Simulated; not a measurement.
# Calculations on CH4S2Si

### Relaxation

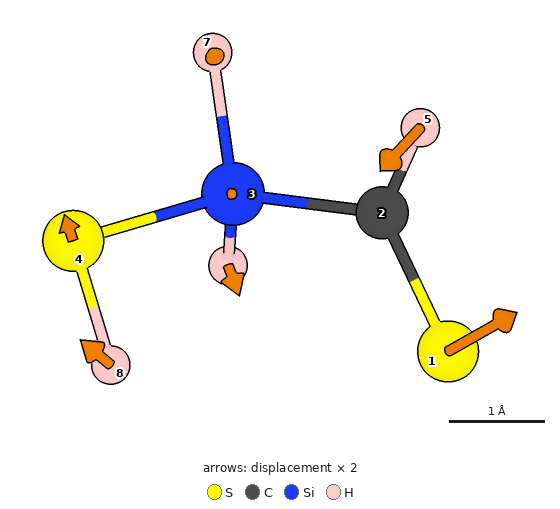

A relaxation of CH4S2Si. The starting structure is drawn; orange arrows show the displacements, magnified 2 times. The two geometries are superimposed by the best rigid fit.

A ball-and-stick model, seen at a tilt.

The run was meant to prepare an end point of a later path (torsion) calculation, from a guessed geometry; whether the relaxed structure still is that end point isn't judged here.

All numbers below come from RKS PBE-D4/6-31G*.

Input file:
```yaml
crystal:
  periodic: [false, false, false]
  atoms:
    - { symbol: S, position_ang: [-1.3382, 0.2957, -1.9619] }
    - { symbol: C, position_ang: [0.1073, 0.4275, -1.2479] }
    - { symbol: Si, position_ang: [0.2068, 0.3517, 0.5979] }
    - { symbol: S, position_ang: [0.3188, -1.6927, 1.242] }
    - { symbol: H, position_ang: [1.0608, 0.5287, -1.8142] }
    - { symbol: H, position_ang: [-0.8766, 1.0577, 1.307] }
    - { symbol: H, position_ang: [1.5403, 0.9651, 1.0724] }
    - { symbol: H, position_ang: [-0.9269, -1.9908, 0.7489] }
basis:
  gaussian: { orbitals: "6-31G*" }
hamiltonian:
  xc: pbe
  dispersion: d4
relax:
  f_tol: 0.015
  max_steps: 40
output:
  orbitals: {}
```

Command:
```bash
dft run input.yaml --threads 1 --pin off --max-ram 2048MiB --backend cpu --events-out ev --progress --plain --runs-dir out
```

Q: What happened in the run?

A: The atom that moves furthest after the best rigid fit is S1 (0.55 Å). By element the largest moves are S 0.55 Å, H 0.44 Å, Si 0.04 Å, C 0.04 Å. Near-neighbour distances that change, for instance: C2–Si3 1.850 → 1.894 Å, Si3–H7 1.543 → 1.499 Å, S1–C2 1.618 → 1.640 Å, Si3–H6 1.475 → 1.495 Å. Bond angles that change, for instance: C2–Si3–H6 114.9° → 108.5°, H6–Si3–H7 107.3° → 112.1°, S1–C2–Si3 119.0° → 123.1°. Among other motions, groups turn about C2–Si3 by about 30°. After 12 accepted moves (15 points after the start) the energy has fallen by 0.108 eV. The largest force component goes from 1.3 to 0.0046 eV/Å. The line search rejected the trial steps at points 2, 9, 10 of the run, counted from 0. The forces were under the threshold at step 8 (counted from 0), but the run went on from there.

### Relaxation

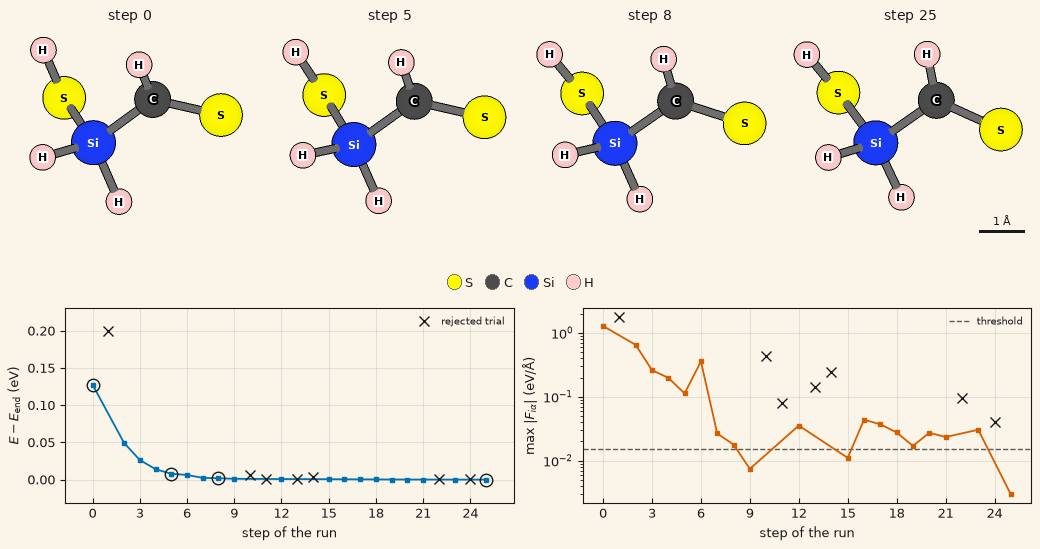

Frames of a relaxation of CH$_{4}$S$_{2}$Si, marked on the history of the run. The picture is a ball-and-stick view, seen at a tilt.

The run was meant to prepare an end point of a later path (torsion) calculation, from a guessed geometry; whether the relaxed structure still is that end point isn't judged here.

Computed with RKS PBE-D4/6-31G*. Settings: no spin polarisation; force threshold 0.015 eV/Å; at most 40 steps.

### Describe the path.

Over 18 accepted moves (25 points after the start) the energy falls by 0.128 eV. Largest force component: 1.3 eV/Å at the start, 0.003 eV/Å at the end. The line search rejected the trial steps at points 1, 10, 11, 13, 14, 22, 24 of the run, counted from 0. The forces were under the threshold at step 9 (counted from 0), but the run went on from there. An S atom moves most after the best rigid fit: 0.72 Å. Largest moves by element: S 0.72 Å, H 0.54 Å, Si 0.12 Å, C 0.09 Å. Among the contacts that change: H–Si 1.543 → 1.491 Å, C–Si 1.850 → 1.898 Å, H–Si 1.475 → 1.503 Å, C–S 1.618 → 1.639 Å. Bond angles that change, for instance: C–Si–H 114.9° → 108.0°, H–Si–H 107.3° → 111.5°, S–C–H 123.2° → 119.1°. Among other motions, groups turn about C–Si by about 35°. From step 0 to 5: an S atom moves most (0.20 Å), energy −0.120 eV. From step 5 to 8: an S atom moves most (0.24 Å), energy −0.006 eV. From step 8 to 25: an S atom moves most (0.31 Å), energy −0.002 eV.

### Path

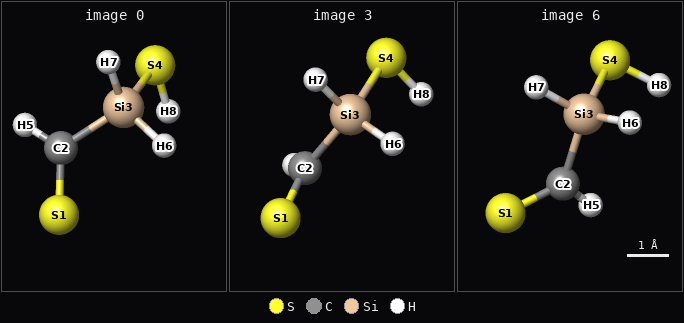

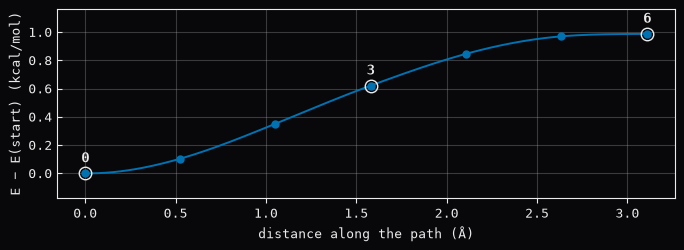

A nudged-elastic-band calculation for CH4S2Si. Images are numbered from 0 (start) to 6 (end). Style: ball-and-stick. Shown from a free direction.

All numbers below come from RKS PBE-D4/6-31G*. Run with 5 movable images; climbing image; force threshold 0.03 eV/Å; iteration limit 60; starting path through a guess of the saddle point.

> What happens along the path, and what is the barrier?

No barrier shows: the energy is highest at the end, and the end lies 0.99 kcal/mol above the start. The motion is a rotation about the C2–Si3 bond by about 115°. No bond forms or breaks between the ends. The band converged in 9 iterations. The largest component of the band force went from 5 to 0.018 eV/Å.

Wall times with 8 atoms in the input: PBE-D4/6-31G* relaxation (2 runs), 22 to 35 s each; PBE-D4/6-31G* path search, 65 s. They ran on one thread of Intel Xeon 6975P-C (Granite Rapids). The times give a sense of scale, and aren't a controlled comparison. The hosts were shared with other jobs. The program was a development build.
